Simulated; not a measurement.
## Single-point calculation, with input and output: GeSi

GeSi (slab, 2 atoms in the cell), computed with DFT LDA, scalar-relativistic, plane waves, PAW, PAW set soft_1, no spin polarisation.

Figures and captions count atoms from 1; the log counts them from 0 in places.

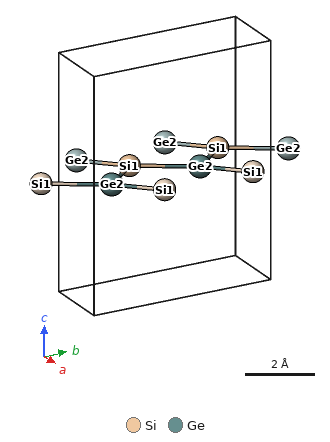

Fig. 1: The input geometry (ball-and-stick view of the 1 × 2 repeat of the cell, with the vacuum cut short, seen slightly off an axis; neighbours outside the cell are drawn fainter; atoms are numbered from 1 in the order of the input). An atom can appear more than once, as a periodic image. Near neighbours in the periodic cell (some may lie outside the picture): Si has 3 Ge at 2.16 Å; Ge has 3 Si at 2.16 Å.

**Input file**
```yaml
crystal:
  lattice:
    - [3.731, 0.0, 0.0]
    - [-1.8655, 3.2311407815, 0.0]
    - [0.0, 0.0, 28.0]
  atoms:
    - { symbol: Si, position: [0.3333333333, 0.6666666667, 0.5025535714] }
    - { symbol: Ge, position: [0.6666666667, 0.3333333333, 0.4974464286] }
  periodic: [true, true, false]
basis:
  ecutwfc: 420
kpoints:
  mp_grid: { grid: [12, 12, 1] }
hamiltonian:
  xc: lda
  pseudopotentials: { kind: paw, paw: { folder: soft_1 } }
scf:
  occupations: { method: gaussian, width: 0.1 }
output:
  forces: true
  stress: true
  eigenvalues: true
  write_density: true
  write_potential: true
  elf: true
  volumetric_format: npy
```

Hardware: 1 thread of Arm Neoverse V2, 24 GiB of memory available, shared host.

Run as:
```bash
dft run input.yaml --threads 1 --pin off --max-ram 3072MiB --backend cpu --events-out ev --progress --plain --runs-dir out
```

**Output**
```
Warning: [file] the record states the generating functional pbe (its physics header spells it `PBE`), which answers neither for hamiltonian.xc's functional nor for the lda family's — results may be inconsistent (PPs are generated against a specific XC)
Warning: [file] the record states the generating functional pbe (its physics header spells it `PBE`), which answers neither for hamiltonian.xc's functional nor for the lda family's — results may be inconsistent (PPs are generated against a specific XC)
Engine: dft, aarch64-unknown-linux-gnu
Pseudopotentials: kind: paw
Pseudopotential: Si, paw, valence charge 4, recommended cutoff 420 eV (normal), [file]
Pseudopotential: Ge, paw, valence charge 14, recommended cutoff 420 eV (normal), [file]
Functional definition: SPW92
  exchange = slater_x
  correlation = pw_c
Crystal: 2 atoms, lattice volume = 337.551 Å³
Basis set: ecut = 420 eV, 6597 PW (Γ)
Bands: 13, of which v1, the nominal top of the filled ones, is band 9 counted from 1 (8 counted from 0)
Symmetry: 6 space group operations
Space group: P3m1 (ITA 156), of the structure as read, at distance tolerance 7.0e-5 Å
k-points: 19 of 144 (time reversal used)
Non-local potential: Si, projectors of the file, l = 0: 2, l = 1: 2, l = 2: 1
Non-local potential: Ge, projectors of the file, l = 0: 2, l = 1: 2, l = 2: 3, l = 3: 1
PAW form: soft (Blöchl's): semilocal exchange-correlation on the pseudo side does not see the compensation charge
PAW frozen core: Si, regenerated for the run's functional, and the local potential with it (the file was generated under x = pbe(κ = 0.804, μ = 0.2195149727645171), c = pbe(β = 0.06672455060314922))
PAW frozen core: Ge, regenerated for the run's functional, and the local potential with it (the file was generated under x = pbe(κ = 0.804, μ = 0.2195149727645171), c = pbe(β = 0.06672455060314922))
PAW one-centre angular grid: Si, 110 points (default); XC on 64 Gauss nodes
PAW one-centre angular grid: Ge, 590 points (default); XC on 64 Gauss nodes
Initial density: superposition of atomic densities (neutral atoms: chi_scale 0, normalization atom)
Initial wavefunctions: pseudopotential atomic-orbital guess
Functional: x = slater, c = lda
SCF iter   1: F=—  HF=-4823.072412 eV  |F-HF|=—  |Δ(HF+E_count)|=         —  Δρ=1.68e-2  dr2=1.05e0  ethr=3.10e-3  ⟨swp⟩=12.6  Hψ=2541  notcnv=0
preconditioner: auto → LDOS  [insulator: Δε(μ)=0.107 eV  Ē_g=9.483 eV  σ=0.100 eV  W_gap=0.55  n_scr=14 (ndim 8)  ℏωp=5.5 eV  f_vac=0.800  D(μ)=0.23/eV (n_scr^D=2)  ε∞_Penn≈1.3  β→1.0]
SCF iter   2: F=—  HF=-4822.718646 eV  |F-HF|=—  |Δ(HF+E_count)|=   3.54e-1  Δρ=4.78e-3  dr2=1.25e-1  ethr=3.10e-3  ⟨swp⟩=3.7  Hψ=667  notcnv=0
SCF iter   3: F=—  HF=-4822.666776 eV  |F-HF|=—  |Δ(HF+E_count)|=   5.19e-2  Δρ=7.27e-4  dr2=2.44e-3  ethr=6.95e-4  ⟨swp⟩=3.4  Hψ=628  notcnv=0
SCF iter   4: F=—  HF=-4822.665901 eV  |F-HF|=—  |Δ(HF+E_count)|=   8.75e-4  Δρ=1.51e-4  dr2=1.96e-4  ethr=1.35e-5  ⟨swp⟩=3.6  Hψ=549  notcnv=0
SCF iter   5: F=—  HF=-4822.665874 eV  |F-HF|=—  |Δ(HF+E_count)|=   2.64e-5  Δρ=5.58e-5  dr2=6.73e-5  ethr=1.09e-6  ⟨swp⟩=3.5  Hψ=439  notcnv=0
SCF iter   6: F=—  HF=-4822.665882 eV  |F-HF|=—  |Δ(HF+E_count)|=   7.05e-6  Δρ=1.43e-5  dr2=7.96e-7  ethr=3.74e-7  ⟨swp⟩=2.5  Hψ=337  notcnv=0
SCF iter   7: F=-4822.665882 eV  HF=-4822.665882 eV  |F-HF|=6.85e-8  |Δ(HF+E_count)|=   3.80e-7  Δρ=4.89e-6  dr2=6.87e-8  ethr=5.56e-10  ⟨swp⟩=22.9  Hψ=2995  notcnv=0
SCF 1 converged in 7 iterations: F = -4822.665882 eV  dr2 = 6.87e-8
  Residual-converged pass: ⟨swp⟩=1.1  Hψ=324  notcnv=0  max |occ|·‖R‖ = 7.0e-9 eV (tolerance 1.0e-8 eV)  dr2=6.87e-8  dr2_onsite=9.12e-8  max |Δocc| = 1.4e-10
  greatest PAW one-centre occupation: 0.998 electrons in one spin orbital (limit 2), on the Ge atom at site 1 (counted from 0), in its partial waves of l = 2
```

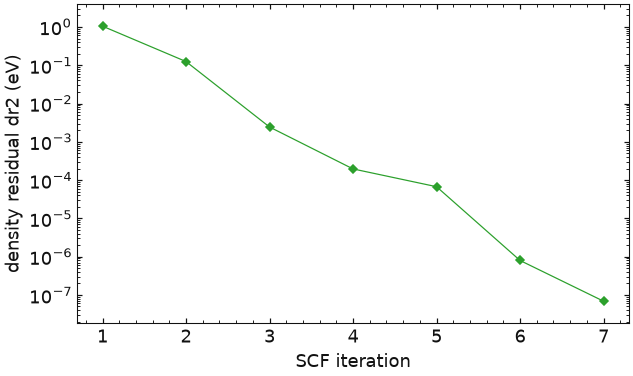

Fig. 2: Convergence of the self-consistent field: density residual dr2 against the SCF iteration. The residual falls at every step.

```
WARN: The output density's exchange-correlation potential varies sharply where the density is thin. Do not read a vacuum level from v_tot or v_xc, or from such a field of the output density. On a cell that repeats whose density bears no net charge and no dipole along the vacuum's axis use v_es (v_loc + v_h of the components); under efield.dipole_correction with no amplitude use v_es + v_field, which holds any external_charges[].barrier, or the levels of the report's work_function block, which leave it out; under a non-zero efield.amplitude the vacuum is tilted and has no level; on a cell that repeats and bears such a dipole with no correction it is tilted too, and efield.dipole_correction with no amplitude gives each side of its ramp a level where efield: is served; in a cell that repeats whose density bears a net charge (total_charge, or a fill off its count) it is curved and has none; of a slab under crystal.periodic whose density bears no net charge use v_es, which has a level on each side, short of where the two are joined; of another it falls or rises all the way out and has none; of a slab beside external_charges read slab_vacuum_level instead, which it has where they leave it neutral. The grid or the basis barely resolves most such structure, and the values can differ between equally converged runs; as a rule a tighter scf.convergence.dr2_threshold does not remove it. Where the density itself ripples (under the LDA too) a higher basis.ecutwfc lessens it. The files hold the spikes' plane waves up to the density's cutoff. Files: v_tot_of_output_density and the like, and their columns of v_z.tsv (output.write_potential); v_xc_of_output_density and the like, and their columns of v_comp_z.tsv (output.write_potential_components). Measured: with its Gaussian average of σ = 0.25 Å subtracted twice, the exchange-correlation potential is over 0.1 eV at 54 of the grid points where the equally averaged density (valence and model cores) is under 1e-3 e/Å³, and 0.234 eV at the most among them, at an averaged density of 3.6e-5 e/Å³. The input density's (outcome.potential() and, of a run that writes arrays, v_tot and v_xc) is over 0.1 eV, so measured, at 65 points of its own thin density, 0.233 eV at the most. See output.write_potential in the manual, Limitations
SCF converged after 7 iterations
Free energy (F): -4822.665882 eV
Harris-Foulkes:  -4822.665882 eV  (|F-HF|=6.85e-8)
Internal energy: -4822.664638 eV  (E = F + TS)
E sigma→0 (E₀):  -4822.665260 eV
Entropy (-TS):   -0.001244 eV (-0.622 meV/atom)
Fermi energy:    -4.605487 eV
--- Per-component energies (eV) ---
  E_band       = -377.800323
  E_kinetic    = 136.848107
  E_local      = -17871.233319  (includes V_loc(G=0)·N_el)
  E_nonlocal   = 246.578030
  E_hartree    = 8761.118735
  E_xc         = -128.120310
  E_vxc        = -114.475836  (∫ρ·V_xc dr)
  E_paw        = -2419.806564  (= ΣΔE_a)
  E_vpaw       = -297.739973  (= ΣTr[D̂ρ^β])
  E_aug_tail   = 0.000053  (compensation charges beyond the density's cutoff)
  E_ewald      = 6449.957973
  E_core_change = 1.992657  (= ΣΔE_core)
  E_smearing   = -0.001244  (= −TS)
  E_closure    = -0.000000  (closes the sum)
  Σ components = -4822.665882   (vs F -4822.665882, Δ=0.00e0)
--- Forces (eV/Å), atoms counted from 1 ---
  atom   1  Si     0.00000000     0.00000000     0.31998783
  atom   2  Ge     0.00000000    -0.00000000    -0.32003693
  max |Σ_I F_I| component: 4.91e-5 eV/Å
--- 2D stress c σ (N/m, compression-positive) ---
        6.885742      -0.000000       0.000000
       -0.000000       6.885742       0.000000
        0.000000       0.000000       0.000000
  P = ½ c Tr σ = 6.8857 N/m
--- Band table (eV; the first three rows and the last of 19) ---
  k-point 0: bands = ["-29.5569", "-29.5569", "-29.5263", "-29.4763", "-29.4763", "-17.2634", "-8.2453", "-6.0873", "-6.0873", "-2.7405", "-1.6621", "-1.3448", "-1.3448"]
  k-point 1: bands = ["-29.5573", "-29.5557", "-29.5252", "-29.4767", "-29.4764", "-17.1746", "-8.1563", "-6.8345", "-6.2723", "-2.2927", "-1.5872 (-1.5872°)", "-1.2274", "-0.9837"]
  k-point 2: bands = ["-29.5583", "-29.5523", "-29.5221", "-29.4779", "-29.4766", "-16.9098", "-8.2749", "-7.8612", "-6.6922", "-2.4383", "-1.3700 (-1.3700°)", "-0.0374", "-0.0308"]
  k-point 18: bands = ["-29.5536", "-29.5440", "-29.5096", "-29.4812", "-29.4804", "-14.0886", "-13.0530", "-10.0221", "-4.6535", "-4.5574", "-0.3034", "1.7084", "1.7358"]
  ° read free of the cell's end (the report's vacuum.weakly_bound_levels)
```

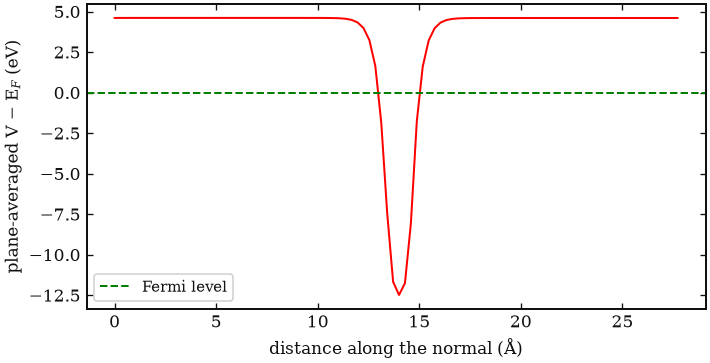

Fig. 3: Plane average of the electrostatic potential energy of an electron across the cell, from the Fermi level. The vacuum level lies 4.60 eV above the Fermi level.

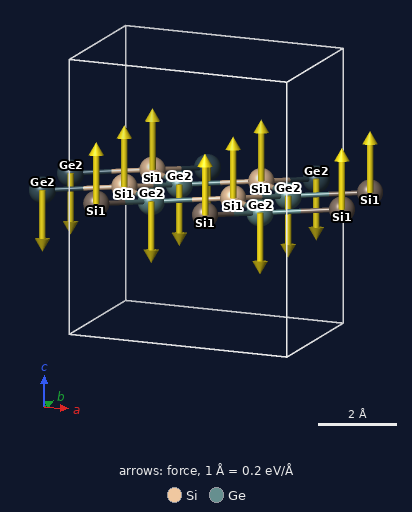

Fig. 4: Forces on the atoms as yellow arrows (ball-and-stick view of the 2 × 2 repeat of the cell, with the vacuum cut short, seen slightly off an axis; neighbours outside the cell are drawn fainter; atoms are numbered from 1 in the order of the input). The largest act on Ge2 (0.32 eV/Å); Si1 (0.32 eV/Å). The geometry is not a stationary point of this energy.

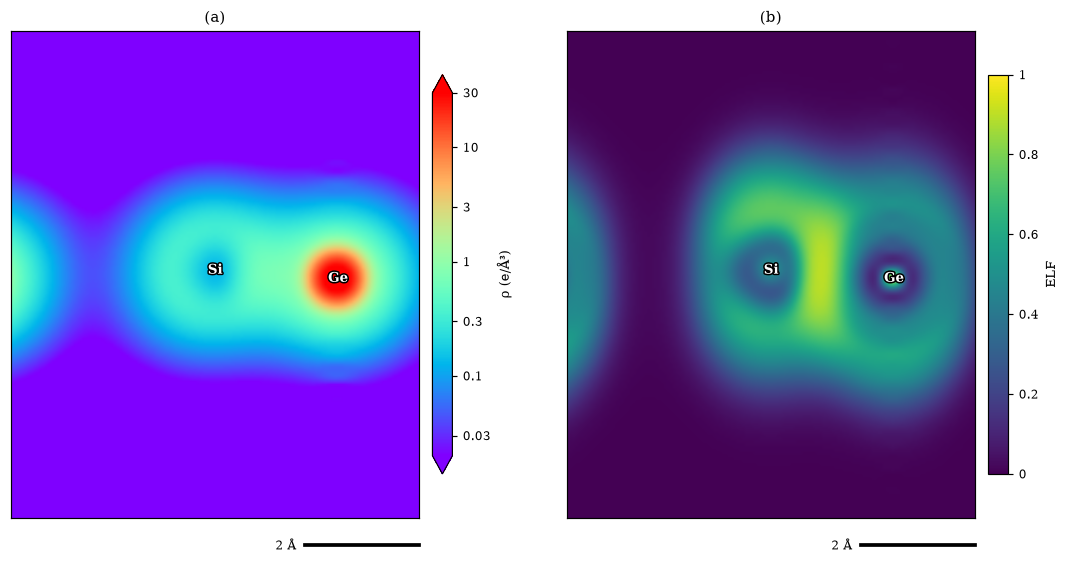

Fig. 5: (a) valence electron density; (b) electron localisation function on the (110) plane of the calculation cell, a cut from vacuum to vacuum. Si–Ge (2.16 Å): the density is about 0.74 e/Å³ at the midpoint; the ELF peaks at about 0.90 between the atoms (a shared electron pair). The density dies away to nearly zero in the vacuum. The strong features right at Ge lie inside the PAW spheres (semicore, d or f shells) and say nothing about bonding. In a PAW calculation such maps are meaningful between the atoms, not at the nuclei.

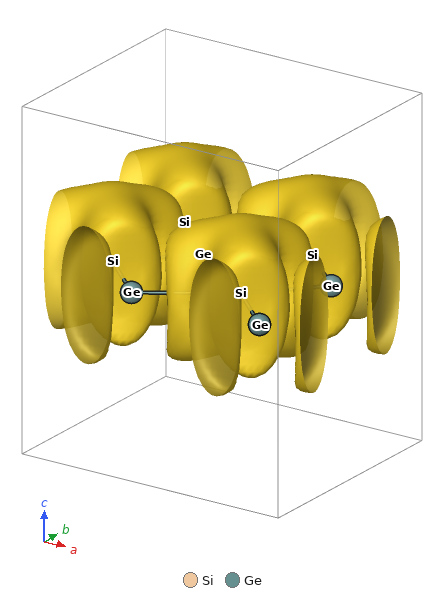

Fig. 6: Isosurface of the electron localisation function at 0.65 (yellow), seen slightly off an axis. Only the valence region is drawn (cores and ρ < 0.01 e/Å³ removed). Sticks mark near contacts. Along the contacts the grid gives the following. Si–Ge (2.16 Å): the ELF peaks at about 0.90 between the atoms, as expected for localised, shared-pair bonding.

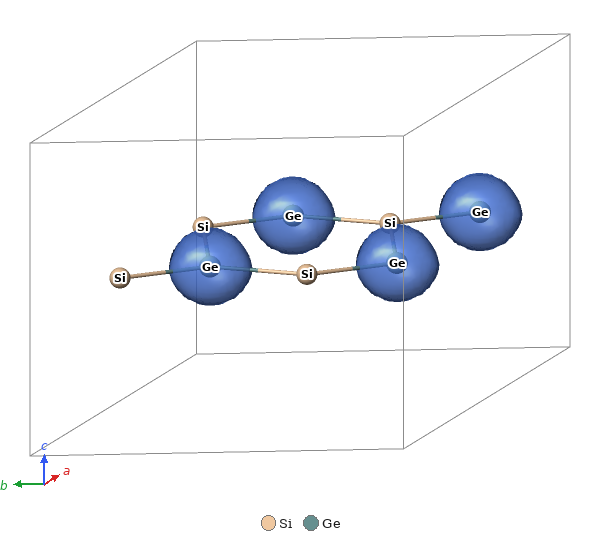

Fig. 7: Isosurface of the valence pseudo-density at 0.8 e/Å³ (blue), seen at an oblique angle. Sticks mark near contacts. At this value the density breaks into separate islands; it holds about 55 % of the electrons treated as valence (semicore included). It is pinched off along the Si–Ge (2.16 Å) contacts. On the grid the lowest density along these lines, outside the cores, is 0.63 e/Å³ (Si–Ge, 2.16 Å).

**Results in brief**

```tsv
quantity	value
outcome	converged
electrons treated	18
free energy	−4822.6659 eV
work function, top face	4.60 eV
work function, bottom face	4.61 eV
Fermi energy	−4.605 eV
gap on the k-point mesh	0.10 eV
work function (upper face)	4.60 eV
largest force (length of the vector)	0.320 eV/Å
wall time	14 s
peak memory	0.42 GiB
```

**Remarks**

Warnings of the run: the PAW datasets were made with another functional; the exchange-correlation potential is rough where the density is thin.
